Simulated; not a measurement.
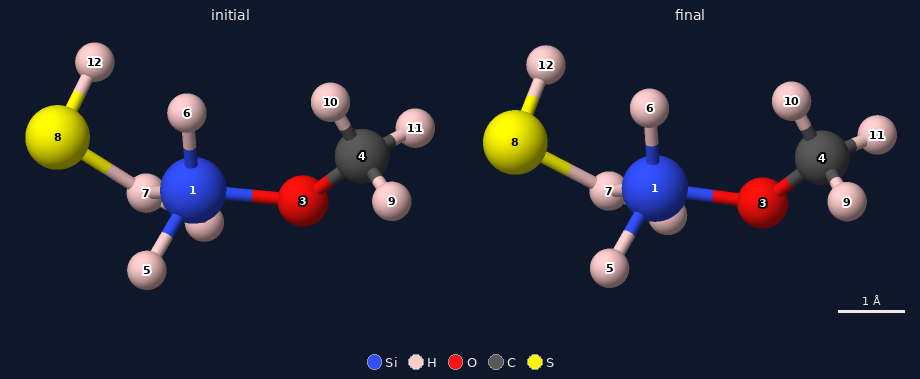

The structure of CH8OSSi before (left) and after (right) a saddle-point search, at one scale.

The picture is a ball-and-stick view, seen at a tilt.

The reaction that was planned forms Si1–S8, H2–H7 and breaks Si1–H2, H7–S8 (atoms numbered from 1 in input order).

Theory: RKS PBE0-D4/def2-TZVP.

Input
```yaml
crystal:
  periodic: [false, false, false]
  atoms:
    - {symbol: Si, position_ang: [0.306946, 0.686191, 0.126189]}
    - {symbol: H, position_ang: [1.379195, 0.383967, -1.156207]}
    - {symbol: O, position_ang: [-0.738976, -0.157039, -0.878999]}
    - {symbol: C, position_ang: [-1.854413, -0.890421, -0.461147]}
    - {symbol: H, position_ang: [0.258607, 2.157192, -0.056106]}
    - {symbol: H, position_ang: [-0.188160, 0.187689, 1.450199]}
    - {symbol: H, position_ang: [2.051286, 0.531915, -0.441272]}
    - {symbol: S, position_ang: [2.592125, 0.862248, 1.125121]}
    - {symbol: H, position_ang: [-2.787195, -0.377779, -0.752711]}
    - {symbol: H, position_ang: [-1.876716, -1.032437, 0.636634]}
    - {symbol: H, position_ang: [-1.848077, -1.884638, -0.937447]}
    - {symbol: H, position_ang: [2.705475, -0.466888, 1.345746]}
basis:
  gaussian: {orbitals: def2-TZVP}
hamiltonian: {xc: pbe0, dispersion: d4}
saddle:
  f_tol: 0.01
  max_steps: 50
  order_check: false
  mode_guess:
    - [0.1004, 0.0339, 0.3664]
    - [0.1862, -0.0104, -0.1830]
    - [0.2192, 0.0211, 0.1134]
    - [0.1055, 0.0284, 0.0102]
    - [0.0208, -0.0302, -0.0378]
    - [-0.1716, 0.0102, 0.1643]
    - [-0.3800, -0.1131, -0.6127]
    - [-0.2493, -0.0036, 0.2009]
    - [0.1079, 0.0442, -0.0187]
    - [0.0169, 0.0040, -0.0011]
    - [0.0538, 0.0298, -0.0065]
    - [-0.0098, -0.0142, 0.0046]
```

Summarise the run.

The largest move after the best rigid fit is that of H12, 0.15 Å. Largest moves by element: H 0.15 Å, S 0.10 Å, Si 0.04 Å, O 0.04 Å, C 0.03 Å. Near-neighbour distances that change, for instance: Si1–H7 1.841 → 1.804 Å, H7–S8 1.690 → 1.715 Å, H2–H7 0.992 → 0.968 Å, Si1–O3 1.678 → 1.656 Å. Among the angles between lasting bonds that change: H2–Si1–H6 144.7° → 138.7°, H5–Si1–H6 115.3° → 118.5°, O3–Si1–H5 113.9° → 110.8°. The search converged after 20 steps with a largest force component of 0.0037 eV/Å and a curvature of −7.53 eV/Å² along the mode that it followed.

Timing: the run behind this (12 atoms in its input) took 2.1 min on 4 threads (processor not recorded). The program was a development build.
